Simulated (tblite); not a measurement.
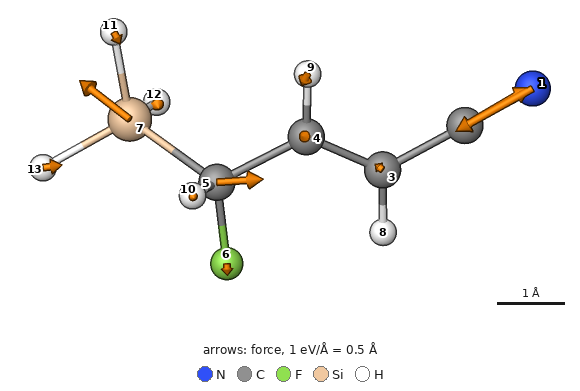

Starting geometry of C4H6FNSi with the computed forces as orange arrows. Style: ball-and-stick. Shown face on.

The calculation used GFN2-xTB geometry optimisation, gas phase (tblite 0.8.0). 

What follows when this structure is relaxed?

Answer. It isn't relaxed: the largest force vector, on the N atom, is 2.71 eV/Å. The final displacements have little in common with the starting forces (cosine between the two patterns 0.13). The atom that moves furthest after the best rigid fit is an H atom (0.30 Å). Largest moves by element: H 0.30 Å, N 0.21 Å, C 0.15 Å, F 0.14 Å, Si 0.10 Å. Among the contacts that change: C–Si 1.873 → 1.943 Å, C–C 1.511 → 1.475 Å, H–Si 1.488 → 1.461 Å, C–N 1.170 → 1.147 Å. Bond angles that change, for instance: H–Si–H 106.7° → 112.5°, C–Si–H 112.0° → 106.5°, C–Si–H 111.4° → 106.1°. The energy falls by 16.6 kJ/mol in 65 geometry steps. The run took 0.58 s on 1 thread of Arm Neoverse N1 (shared host).
